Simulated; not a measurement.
**What LaH3 (model cell, started as ReO3 type) distorts into**

Which phase does LaH3 (model cell, started as ReO3 type) fall into along its unstable mode, and how much energy does it gain?

Program: an electronic-structure code. Level of theory: DFT PBE, scalar-relativistic, plane waves, PAW. Results are calculated unless marked as measured.

The structure was built from a prototype and need not be the compound's stable phase.

### 1. The structure

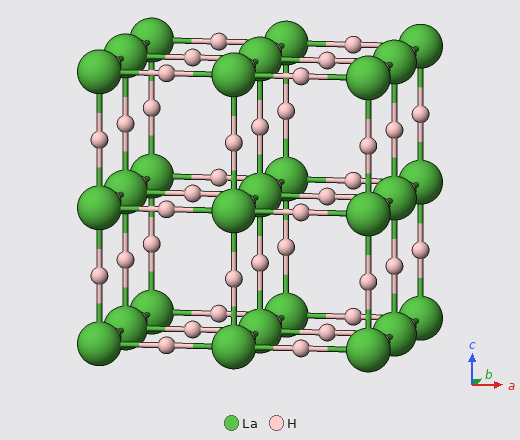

Start, viewed slightly off an axis; lanthanum green, hydrogen pink. 2×2×2 cells are drawn. Some periodic images of atoms are drawn too.

### 2. The dispersion

The cell comes from relaxations at this level that are not shown. Stability and thermal properties need the whole zone. Linear response on a 4×4×4 q mesh gives force constants as far as a supercell of that size would, and the tensors from the zone-centre run are typed in so that the long-range dipole term is interpolated apart.

input.yaml

```yaml
crystal:
  lattice:
    - [4.6307254112, 0.0, 0.0]
    - [0.0, 4.6307254112, 0.0]
    - [0.0, 0.0, 4.6307254112]
  atoms:
    - { symbol: La, position: [0.0, 0.0, 0.0] }
    - { symbol: H, position: [0.5, 0.0, 0.0] }
    - { symbol: H, position: [0.0, 0.5, 0.0] }
    - { symbol: H, position: [0.0, 0.0, 0.5] }
kpoints:
  mp_grid: { grid: [8, 8, 8] }
hamiltonian:
  xc: pbe
scf:
  occupations: { method: fixed }
output:
  eigenvalues: true
phonons:
  method: dfpt
  qmesh: [4, 4, 4]
  temperatures: { t_max: 1000, t_step: 50 }
  qpath:
    path:
      - [[0.0, 0.0, 0.0], [0.0, 0.5, 0.0], [0.5, 0.5, 0.0], [0.0, 0.0, 0.0], [0.5, 0.5, 0.5], [0.0, 0.5, 0.0]]
      - [[0.5, 0.5, 0.5], [0.5, 0.5, 0.0]]
    npoints: 10
  non_analytic_term:
    high_frequency_dielectric_tensor: [[3.1192, 0.0, 0.0], [0.0, 3.1192, 0.0], [0.0, 0.0, 3.1192]]
    born_effective_charges:
      - { species: La, tensor: [[3.2115, 0.0, 0.0], [0.0, 3.2115, 0.0], [0.0, 0.0, 3.2115]] }
      - { species: H, tensor: [[-1.8968, 0.0, 0.0], [0.0, -0.6573, 0.0], [0.0, 0.0, -0.6573]] }
      - { species: H, tensor: [[-0.6573, 0.0, 0.0], [0.0, -1.8968, 0.0], [0.0, 0.0, -0.6573]] }
      - { species: H, tensor: [[-0.6573, 0.0, 0.0], [0.0, -0.6573, 0.0], [0.0, 0.0, -1.8968]] }
    source: "zone-centre run at this cell"
```

On the command line:

```
dft run input.yaml --threads 4 --pin off --max-ram 7168MiB --backend cpu --events-out ev --progress --plain --runs-dir out
```

Numbers of over 12 decimals in the logs are rounded to 6 here.

What it wrote:

```text
Engine: dft, aarch64-unknown-linux-gnu
Pseudopotentials: kind: paw
Pseudopotential: La, paw, valence charge 11, recommended cutoff 420 eV (normal), La.paw
Pseudopotential: H, paw, valence charge 1, recommended cutoff 420 eV (normal), H.paw
Functional definition: PBE
  parameter kappa = 0.804
  parameter beta = 0.066725
  exchange = pbe_x(kappa = kappa, mu = beta*pi^2/3)
  correlation = pbe_c(beta = beta)
Crystal: 4 atoms, lattice volume = 99.300 Å³
Basis set: ecut = 420 eV, 1935 PW (Γ), exchange–correlation on 64×64×64 points (8 copies of the dense FFT grid, shifted against one another)
Bands: 11, of which v1, the nominal top of the filled ones, is band 7 counted from 1 (6 counted from 0)
Symmetry: 48 space group operations
k-points: 35 of 512
Non-local potential: La, projectors of the file, l = 0: 3, l = 1: 2, l = 2: 2, l = 3: 3
Non-local potential: H, projectors of the file, l = 0: 2, l = 1: 1
PAW form: soft (Blöchl's): semilocal exchange-correlation on the pseudo side does not see the compensation charge
PAW one-centre angular grid: La, 590 points (default); XC on 64 Gauss nodes
PAW one-centre angular grid: H, 110 points (default); XC on 64 Gauss nodes
Initial density: superposition of atomic densities (neutral atoms: chi_scale 0, normalization atom), corrected by the library's trained network
Initial wavefunctions: pseudopotential atomic-orbital guess
Functional: x = pbe(κ = 0.804, μ = 0.219515), c = pbe(β = 0.066725)
SCF iter   1: F=—  HF=-6298.239730 eV  |F-HF|=—  |Δ(HF+E_count)|=         —  Δρ=7.32e-3  dr2=6.16e-2  ethr=1.77e-3  ⟨swp⟩=3.1  Hψ=1838  notcnv=0  defer=2
preconditioner: auto → Resta (q_TF=auto, 1.968 Å⁻¹)  ε∞=5.1  [insulator: Δε(μ)=2.283 eV  Ē_g=4.520 eV  n_scr=18 (ndim 8)  ℏωp=9.1 eV  f_vac=0.145  ε∞_Penn≈5.1  vacuum switching on, ρ_ref=1.5e-3 e/Å³]
SCF iter   2: F=—  HF=-6298.223978 eV  |F-HF|=—  |Δ(HF+E_count)|=   1.58e-2  Δρ=2.84e-3  dr2=1.20e-2  ethr=4.40e-4  ⟨swp⟩=3.8  Hψ=1022  notcnv=0  defer=31
SCF iter   3: F=—  HF=-6298.222455 eV  |F-HF|=—  |Δ(HF+E_count)|=   1.52e-3  Δρ=8.46e-4  dr2=2.02e-3  ethr=8.54e-5  ⟨swp⟩=2.5  Hψ=598  notcnv=0  defer=46
SCF iter   4: F=—  HF=-6298.222664 eV  |F-HF|=—  |Δ(HF+E_count)|=   2.08e-4  Δρ=1.99e-4  dr2=7.90e-5  ethr=1.45e-5  ⟨swp⟩=2.7  Hψ=624  notcnv=0  defer=55
SCF iter   5: F=—  HF=-6298.222817 eV  |F-HF|=—  |Δ(HF+E_count)|=   1.54e-4  Δρ=6.40e-5  dr2=5.81e-6  ethr=5.64e-7  ⟨swp⟩=2.3  Hψ=654  notcnv=0  defer=56
SCF iter   6: F=—  HF=-6298.222834 eV  |F-HF|=—  |Δ(HF+E_count)|=   1.62e-5  Δρ=1.17e-5  dr2=2.56e-7  ethr=4.15e-8  ⟨swp⟩=2.5  Hψ=641  notcnv=0  defer=20
SCF iter   7: F=—  HF=-6298.222835 eV  |F-HF|=—  |Δ(HF+E_count)|=   1.16e-6  Δρ=2.93e-6  dr2=9.71e-9  ethr=1.83e-9  ⟨swp⟩=2.0  Hψ=497  notcnv=0  defer=1
SCF iter   8: F=—  HF=-6298.222835 eV  |F-HF|=—  |Δ(HF+E_count)|=   6.75e-8  Δρ=4.34e-7  dr2=2.35e-10  ethr=6.93e-11  ⟨swp⟩=2.0  Hψ=534  notcnv=0  defer=1
SCF iter   9: F=-6298.222835 eV  HF=-6298.222835 eV  |F-HF|=5.64e-11  |Δ(HF+E_count)|=   2.01e-9  Δρ=8.29e-8  dr2=5.71e-12  ethr=1.00e-12  ⟨swp⟩=5.6  Hψ=2469  notcnv=0
SCF 1 converged in 9 iterations: F = -6298.222835 eV  dr2 = 5.71e-12
  greatest PAW one-centre occupation: 0.973 electrons in one spin orbital (limit 2), on the La atom at site 0 (counted from 0), in its partial waves of l = 0
NSCF: frozen V_eff on 35 k-points
NSCF: frozen V_eff on 125 k-points
DFPT response loops at q = (0, 0, 0) (fractional): preconditioner auto → none (the input reference at scf.mixing.eps_inf says where Resta's filter doesn't serve); β = 0.50; Broyden in place of MSR1
NSCF: frozen V_eff on 400 k-points
DFPT response loops at q = (0, 0, 0.25) (fractional): mixed as the last ones told, above
NSCF: frozen V_eff on 250 k-points
DFPT response loops at q = (0, 0, -0.5) (fractional): mixed as the last ones told, above
NSCF: frozen V_eff on 640 k-points
DFPT response loops at q = (0, 0.25, 0.25) (fractional): mixed as the last ones told, above
NSCF: frozen V_eff on 400 k-points
DFPT response loops at q = (0, 0.25, -0.5) (fractional): mixed as the last ones told, above
NSCF: frozen V_eff on 250 k-points
DFPT response loops at q = (0, -0.5, -0.5) (fractional): mixed as the last ones told, above
NSCF: frozen V_eff on 1024 k-points
DFPT response loops at q = (0.25, 0.25, 0.25) (fractional): mixed as the last ones told, above
NSCF: frozen V_eff on 640 k-points
DFPT response loops at q = (0.25, 0.25, -0.5) (fractional): mixed as the last ones told, above
NSCF: frozen V_eff on 400 k-points
DFPT response loops at q = (0.25, -0.5, -0.5) (fractional): mixed as the last ones told, above
NSCF: frozen V_eff on 250 k-points
DFPT response loops at q = (-0.5, -0.5, -0.5) (fractional): mixed as the last ones told, above
SCF converged after 9 iterations
Free energy (F): -6298.222835 eV
Harris-Foulkes:  -6298.222835 eV  (|F-HF|=5.64e-11)
Internal energy: -6298.222835 eV  (E = F + TS)
E sigma→0 (E₀):  -6298.222835 eV
Fermi energy:    0.765090 eV
--- Per-component energies (eV) ---
  E_band       = -150.419345
  E_kinetic    = 229.224186
  E_local      = -731.428249  (includes V_loc(G=0)·N_el)
  E_nonlocal   = 101.055828
  E_hartree    = 248.618743
  E_xc         = -164.527509
  E_vxc        = -179.675630  (∫ρ·V_xc dr)
  E_paw        = -5418.868563  (= ΣΔE_a)
  E_vpaw       = -66.829240  (= ΣTr[D̂ρ^β])
  E_aug_tail   = -0.003717  (compensation charges beyond the density's cutoff)
  E_ewald      = -562.293553
  E_smearing   = -0.000000  (= −TS)
  E_closure    = 0.000000  (closes the sum)
  Σ components = -6298.222835   (vs F -6298.222835, Δ=0.00e0)
--- Band table (eV; the first three rows and the last of 35) ---
  k-point 0: bands = [... 3 lower, -14.3197, -1.8632, -1.2082, -1.2082, 3.9834, 3.9834, 3.9834, 4.0046]
  k-point 1: bands = [... 3 lower, -14.3185, -1.7712, -1.1973, -1.0607, 3.9757, 3.9858, 3.9871, 3.9871]
  k-point 2: bands = [... 3 lower, -14.3157, -1.6185, -1.1705, -0.5729, 3.9364, 3.9564, 3.9932, 3.9932]
  k-point 34: bands = [... 3 lower, -14.4902, 0.7651, 0.7651, 0.7651, 3.3175, 3.3175, 3.3175, 3.9511]
--- Phonons (Γ-DFPT): 3 representative perturbations + reference (Σ response iterations 9) ---
  ASR residual: 1.078e-4 → 0.000e0 eV/Å²; symmetrization residual: 1.083e-7 eV/Å²
  ASR residual per site (eV/Å²): 1.08e-4 1.49e-5 1.49e-5 1.49e-5
  Γ frequencies (cm⁻¹): -254.33 -254.33 -254.33 0.00 0.00 0.00 46.31 46.31 46.31 1140.25 1140.25 1140.25
--- Phonons (arbitrary-q DFPT): 10 irreducible q on the 4×4×4 mesh ---
  q = [0.0000, 0.0000, 0.0000] (star 1, of the zone-centre solve; hermiticity 4.53e-8, symmetrization 1.58e-12): -254.33 -254.33 -254.33 -0.00 0.00 0.00 46.31 46.31 46.31 1140.25 1140.25 1140.25
  q = [0.0000, 0.0000, 0.2500] (star 6, 7 solved perturbations in 1240 linear systems a pass and spin channel, the states on 200 of 512 k-point pairs; hermiticity 2.96e-8, symmetrization 1.66e-13): -204.23 -204.23 -189.46 -20.21 -20.21 79.09 224.70 224.70 403.22 1139.84 1139.84 1429.23
  q = [0.0000, 0.0000, -0.5000] (star 3, 7 solved perturbations in 775 linear systems a pass and spin channel, the states on 125 of 512 k-point pairs; hermiticity 2.73e-8, symmetrization 6.38e-10): -200.16 -200.16 -92.74 -28.21 -28.21 104.92 338.60 338.60 456.46 1139.42 1139.42 1470.03
  q = [0.0000, 0.2500, 0.2500] (star 12, 7 solved perturbations in 1960 linear systems a pass and spin channel, the states on 320 of 512 k-point pairs; hermiticity 4.23e-8, symmetrization 1.73e-14): -163.27 -29.14 49.23 79.02 154.37 157.65 200.97 237.03 480.61 1139.47 1254.51 1448.08
  q = [0.0000, 0.2500, -0.5000] (star 12, 12 solved perturbations on 200 of 512 k-point pairs; hermiticity 2.85e-8, symmetrization 1.09e-8): -43.80 -35.97 35.85 106.40 148.16 191.42 292.91 333.31 533.14 1139.09 1281.25 1482.53
  q = [0.0000, -0.5000, -0.5000] (star 3, 7 solved perturbations in 775 linear systems a pass and spin channel, the states on 125 of 512 k-point pairs; hermiticity 1.43e-8, symmetrization 5.11e-9): -40.24 92.48 92.48 136.80 259.61 259.61 327.94 327.94 581.88 1138.76 1340.81 1505.29
  q = [0.2500, 0.2500, 0.2500] (star 8, 3 solved perturbations in 1088 linear systems a pass and spin channel, the states on 512 of 512 k-point pairs; hermiticity 2.81e-8, symmetrization 4.43e-14): -148.79 12.80 12.80 88.25 88.25 91.66 382.44 382.44 493.80 1254.34 1254.34 1465.80
  q = [0.2500, 0.2500, -0.5000] (star 12, 7 solved perturbations in 1960 linear systems a pass and spin channel, the states on 320 of 512 k-point pairs; hermiticity 3.13e-8, symmetrization 3.22e-9): -88.99 14.25 84.52 87.04 107.01 182.46 398.87 464.19 533.56 1254.18 1295.80 1495.48
  q = [0.2500, -0.5000, -0.5000] (star 6, 7 solved perturbations in 1240 linear systems a pass and spin channel, the states on 200 of 512 k-point pairs; hermiticity 2.03e-8, symmetrization 1.33e-9): 82.64 90.56 90.56 133.40 142.98 142.98 480.93 480.93 566.29 1270.79 1340.73 1516.71
  q = [-0.5000, -0.5000, -0.5000] (star 1, 3 solved perturbations in 275 linear systems a pass and spin channel, the states on 125 of 512 k-point pairs; hermiticity 7.76e-9, symmetrization 3.87e-9): 121.10 121.10 121.10 129.91 129.91 129.91 550.23 550.23 550.23 1340.65 1340.65 1534.21
  sum rule: each row above includes the acoustic sum rule's correction from the zone centre's row sums; it moved no ω² by more than (2.00 cm⁻¹)²
  mesh force constants: q→R imaginary residual 4.02e-43; ASR residual 1.078e-4 → 0.000e0 eV/Å²; symmetrization residual 5.329e-15 eV/Å²
  interpolated dispersion: 63 rows × 12 modes
  density of states and harmonic sums: on the 16×16×16 q-mesh, interpolated from the force constants of a 4×4×4 supercell (with the dipole–dipole term of supplied tensors)
  largest difference from the sums on the solved wave vectors: F 1.02e-2 eV, S 1.62e-5 and C_V 6.70e-6 eV/K
  zero-point energy: 0.342837 eV/cell   skipped modes (ω ≤ 0): 325, of them read as no rigid motion or as one in doubt: 322 (1.875e0 modes/cell left out, lowest -254.33 cm⁻¹)   left out of the sums: 1.56e-1 of the cell's modes: C_V's classical limit lies that fraction below 3 k_B per atom; for a crystal, a wire or a layer, F and S can be off by more, and a phonons.interpolated_qmesh denser along its periods is the remedy for the sampling
```

Wall time 3.6 min (4 threads of Arm Neoverse V2, shared host); peak memory 1.5 GiB.

The column dr2 measures how far the density is from self-consistency, as an energy; F and HF (Harris–Foulkes) agree once it is small.

This step gave:

```
gap on the k-mesh                                       : 2.199 eV
volume per atom                                         : 24.82 Å³
sum-rule residual before enforcement                    : 1.08e-4 eV/Å²
lowest frequency on the path                            : -254.3 cm⁻¹
point group                                             : m-3m
highest frequency on the path or at a solved wavevector : 1534 cm⁻¹
highest optical mode at the zone centre (no LO-TO term) : 1140 cm⁻¹
lowest optical zone-centre mode                         : -254.3 cm⁻¹
lowest mode on the q mesh (acoustic modes at Γ apart)   : -254.3 cm⁻¹
```

Frequencies (cm⁻¹) solved at each irreducible wavevector; negative means imaginary. Frequencies by wavevector, by row:

```tsv
q in reciprocal lattice units	star	mode 1	mode 2	mode 3	mode 4	mode 10	mode 11	mode 12
0 0 0	1	-254.3	-254.3	-254.3	0	1140	1140	1140
0 0 0.25	6	-204.2	-204.2	-189.5	-20.2	1140	1140	1429
0 0 -0.5	3	-200.2	-200.2	-92.7	-28.2	1139	1139	1470
0 0.25 0.25	12	-163.3	-29.1	49.2	79	1140	1254	1448
0 0.25 -0.5	12	-43.8	-36	35.9	106.4	1139	1281	1482
0 -0.5 -0.5	3	-40.2	92.5	92.5	136.8	1139	1341	1505
0.25 0.25 0.25	8	-148.8	12.8	12.8	88.2	1254	1254	1466
0.25 0.25 -0.5	12	-89	14.2	84.5	87	1254	1296	1496
0.25 -0.5 -0.5	6	82.6	90.6	90.6	133.4	1271	1341	1517
-0.5 -0.5 -0.5	1	121.1	121.1	121.1	129.9	1341	1341	1534
```

Interpolated from a 4×4×4 q mesh, with the LO-TO term (at Γ the limit along the path; where Γ stands inside the path, tables give the limit on arrival). The phonon branches at the labelled points (cm⁻¹):

```tsv
point	branch 1	branch 2	branch 3	branch 4	branch 9	branch 10	branch 11	branch 12
Γ	-254	-254	-254	0	321	1140	1140	1384
X	-200	-200	-93	-28	456	1139	1139	1470
M	-40	92	92	137	582	1139	1341	1505
Γ	-254	-254	-254	0	321	1140	1140	1384
R	121	121	121	130	550	1341	1341	1534
X	-200	-200	-93	-28	456	1139	1139	1470
jump to R	121	121	121	130	550	1341	1341	1534
M	-40	92	92	137	582	1139	1341	1505
```

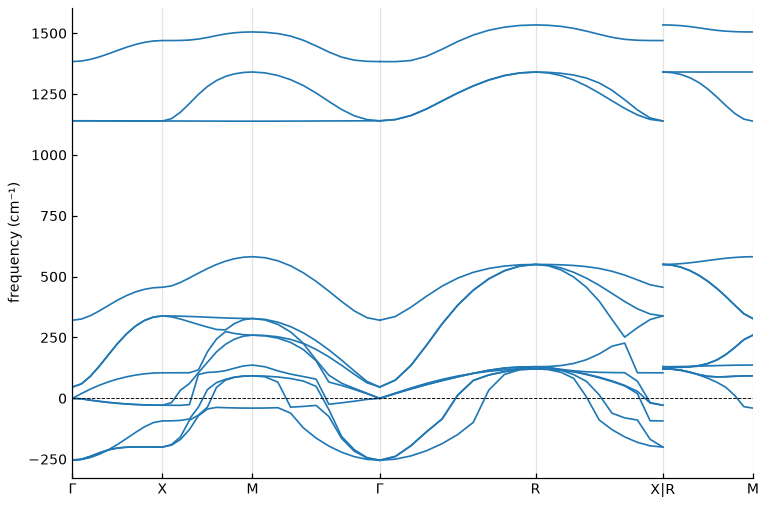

Phonon branches along the path.

Symmetry leaves 10 wavevectors to solve. The lowest mode among them, the acoustic zeros apart, lies at Γ and is imaginary, 254.3i cm⁻¹, so the energy falls along it.

### 3. The mode frozen in, largest atomic shift 0 Å

The mode followed lies at q = (0, 0, -0.5) with frequency 200.2i cm⁻¹ and is 2-fold degenerate, one of the unstable modes though not the softest. At small amplitude the distorted cell has space group no. 63 by a symmetry search on the positions. The undistorted cell that holds it gives the zero of energy on the same k mesh.

System of this step: LaH3 (model cell, started as ReO3 type). Symmetry: Pm-3m, No. 221, cubic system. The conventional cell has a = 4.631 Å, b = 4.631 Å, c = 4.631 Å, α = 90.00°, β = 90.00°, γ = 90.00°. La has 6 H at 2.32 Å nearest. Nearest to H lie 2 La at 2.32 Å. H has 2 La at 2.32 Å nearest. Farther neighbours are not listed.

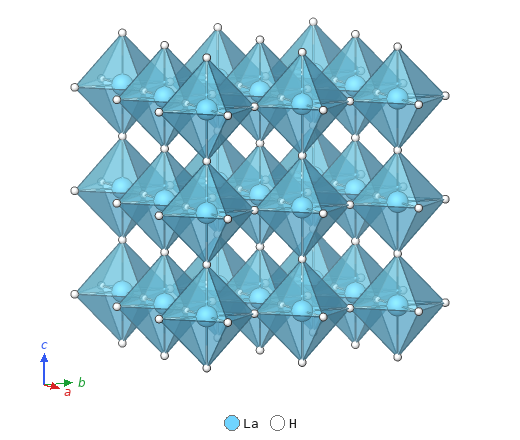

The cell of this step (lanthanum blue, hydrogen white). 2×2×1 cells are drawn. Some periodic images of atoms are drawn too.

input.yaml

```yaml
crystal:
  lattice:
    - [4.6307254112, 0.0, 0.0]
    - [0.0, 4.6307254112, 0.0]
    - [0.0, 0.0, 9.2614508224]
  atoms:
    - { symbol: La, position: [0.0, 0.0, 0.0] }
    - { symbol: La, position: [0.0, 0.0, 0.5] }
    - { symbol: H, position: [0.5, 0.0, 0.0] }
    - { symbol: H, position: [0.5, 0.0, 0.5] }
    - { symbol: H, position: [0.0, 0.5, 0.0] }
    - { symbol: H, position: [0.0, 0.5, 0.5] }
    - { symbol: H, position: [0.0, 0.0, 0.25] }
    - { symbol: H, position: [0.0, 0.0, 0.75] }
kpoints:
  mp_grid: { grid: [6, 6, 4] }
hamiltonian:
  xc: pbe
scf:
  occupations: { method: gaussian, width: 0.02 }
output:
  forces: true
  stress: true
  eigenvalues: true
```

What it wrote:

```text
[...]
Crystal: 8 atoms, lattice volume = 198.599 Å³
Basis set: ecut = 420 eV, 3871 PW (Γ), exchange–correlation on 64×64×128 points (8 copies of the dense FFT grid, shifted against one another)
Bands: 22, of which v1, the nominal top of the filled ones, is band 14 counted from 1 (13 counted from 0)
Symmetry: 32 space group operations
[...]
k-points: 30 of 144
[...]
k-point 0: bands = [... 10 lower, -1.2081, -1.2081, -1.1316, 0.4532, 3.8708, 3.9280, 3.9841, 3.9841, ... 4 higher]
  k-point 1: bands = [... 10 lower, -1.1972, -1.1430, -1.0606, 0.1007, 3.8865, 3.9367, 3.9764, 3.9864, ... 4 higher]
  k-point 2: bands = [... 10 lower, -1.1704, -1.1704, -0.5728, -0.5728, 3.9370, 3.9370, 3.9570, 3.9570, ... 4 higher]
  k-point 29: bands = [... 10 lower, 0.6937, 0.6937, 0.6937, 0.6937, 3.1239, 3.1239, 3.7183, 3.7183, ... 4 higher]
[key lines of the parts left out:]
SCF converged after 7 iterations
Free energy (F): -12596.445173 eV
Fermi energy:    1.864413 eV
P = ⅓ Tr σ = -0.0026 GPa (-0.026 kbar)
```

Wall time 1.7 s (4 threads); peak memory 0.52 GiB; 6.3 s of CPU time.

This step gave:

| Property | Result |
| --- | --- |
| pressure | -0.002575 GPa |
| gap on the k-mesh | 2.198 eV |
| energy from the undistorted cell | 0 meV/atom |

At this level the gap is 2.20 eV on the k-mesh of the self-consistent run, which can miss the band edges.

### 4. The mode frozen in, largest atomic shift 0.22 Å

The atoms are moved along the unstable eigenvector, the largest shift by 0.22 Å, with the cell fixed.

input.yaml, the sections that differ from step 3:

```yaml
crystal:
  lattice:
    - [4.6307254112, 0.0, 0.0]
    - [0.0, 4.6307254112, 0.0]
    - [0.0, 0.0, 9.2614508224]
  atoms:
    - { symbol: La, position: [-0.0001839342, -0.0001839342, 0.0] }
    - { symbol: La, position: [0.0001839342, 0.0001839342, 0.5] }
    - { symbol: H, position: [0.5003266254, 0.0475076324, 0.0] }
    - { symbol: H, position: [0.4996733746, -0.0475076324, 0.5] }
    - { symbol: H, position: [0.0475076324, 0.5003266254, 0.0] }
    - { symbol: H, position: [-0.0475076324, 0.4996733746, 0.5] }
    - { symbol: H, position: [0.0, 0.0, 0.25] }
    - { symbol: H, position: [0.0, 0.0, 0.75] }
# kpoints, hamiltonian, scf, output: as in step 3
```

What it wrote:

```text
[...]
Crystal: 8 atoms, lattice volume = 198.599 Å³
Basis set: ecut = 420 eV, 3871 PW (Γ), exchange–correlation on 64×64×128 points (8 copies of the dense FFT grid, shifted against one another)
Bands: 22, of which v1, the nominal top of the filled ones, is band 14 counted from 1 (13 counted from 0)
Symmetry: 8 space group operations
[...]
k-points: 39 of 144
[...]
k-point 0: bands = [... 10 lower, -1.2118, -1.1026, -1.0255, 0.4419, 3.8419, 3.8937, 3.9448, 3.9483, ... 4 higher]
  k-point 1: bands = [... 10 lower, -1.0915, -1.0665, -1.0371, 0.0899, 3.8547, 3.9021, 3.9405, 3.9457, ... 4 higher]
  k-point 2: bands = [... 10 lower, -1.0646, -1.0646, -0.5821, -0.5821, 3.9006, 3.9006, 3.9217, 3.9217, ... 4 higher]
  k-point 38: bands = [... 10 lower, 0.5358, 0.5358, 0.7492, 0.7492, 3.2505, 3.2505, 3.7038, 3.7038, ... 4 higher]
[key lines of the parts left out:]
SCF converged after 7 iterations
Free energy (F): -12596.452430 eV
Fermi energy:    1.889366 eV
P = ⅓ Tr σ = -0.3398 GPa (-3.398 kbar)
```

Elapsed: 2.3 s, on 4 threads; peak memory 0.54 GiB.

This step gave:

| Property | Result |
| --- | --- |
| pressure | -0.3398 GPa |
| gap on the k-mesh | 2.135 eV |
| energy from the undistorted cell | -0.907 meV/atom |

The energy, extrapolated to zero smearing, is -0.91 meV/atom against the undistorted cell.

The run ends at a pressure of -0.34 GPa, with forces up to 0.016 eV/Å.

(Continued in part 2 of 3.)

[Logs are printed without paths, hosts, clocks, repeated set-up lines and the standing remarks that a program may print on its own settings, such as how far it seeks lower states.]

[Hosts, paths, dates, database ids (printed as entryN), source tags and the programs' standing remarks are cut or masked in the printed files.]
